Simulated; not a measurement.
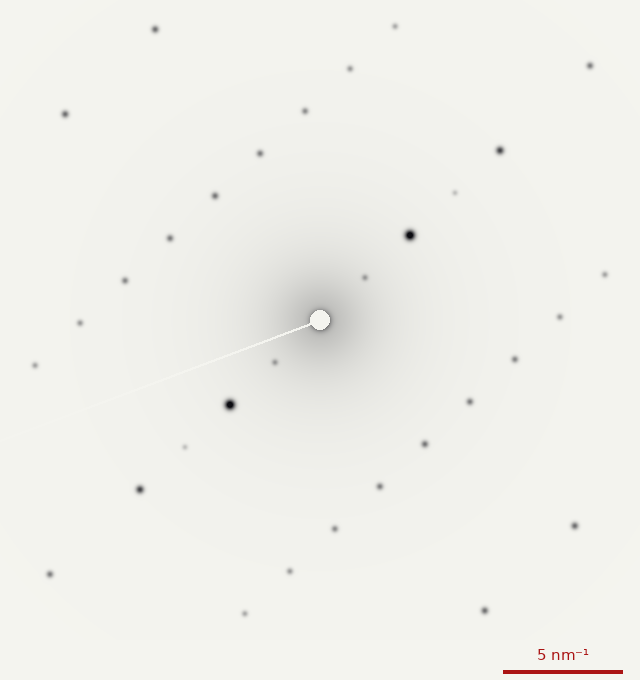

Kinematic zone-axis pattern, calculated for 200 keV electrons with B = 0.3 Å².

It belongs to NaAcTe2, space group R-3m (No. 166), a = 4.72 Å, c = 22.17 Å (hexagonal axes). Structure: the end point of a relaxation at fixed volume with DFT PBEsol, scalar-relativistic, plane waves, PAW; the starting structure was generated, so it need not be a known form of this composition.

### Which low-index zone axis gives this pattern?

The spots form an oblique net whose two shortest vectors correspond to d = 3.83 Å and 1.46 Å, 86.9° apart. They index as 1 -1 2 (weak) and 2 1 -5, so the zone axis is [131] (or an equivalent direction of <131>).

### Which reflections of this zone are missing, and why?

The lattice centring (R) removes all reflections that break −h + k + l = 3n.

### List the strongest reflections.

Strongest reflections with d > 0.80 Å, one of each family (|F|² from tabulated Gaussian fits of the electron scattering factors, times a small damping for the curvature of the Ewald sphere):

```tsv
hkl	d (Å)	I (strongest = 100)
2 -2 4	1.917	100
4 -4 8	0.959	19
2 1 -5	1.459	6
1 2 -7	1.388	5
3 0 -3	1.340	4
0 3 -9	1.192	4
```

The PBEsol fixed-volume relaxation behind this (4 atoms in its input) needed 21 s of wall time on 4 threads of Arm Neoverse V1, with a peak memory of 0.94 GiB. The command was `dft run input.yaml --threads 4 --pin off --max-ram 8192MiB --backend cpu --events-out ev --progress --plain --runs-dir out`. The host was shared, and the program was a development build.
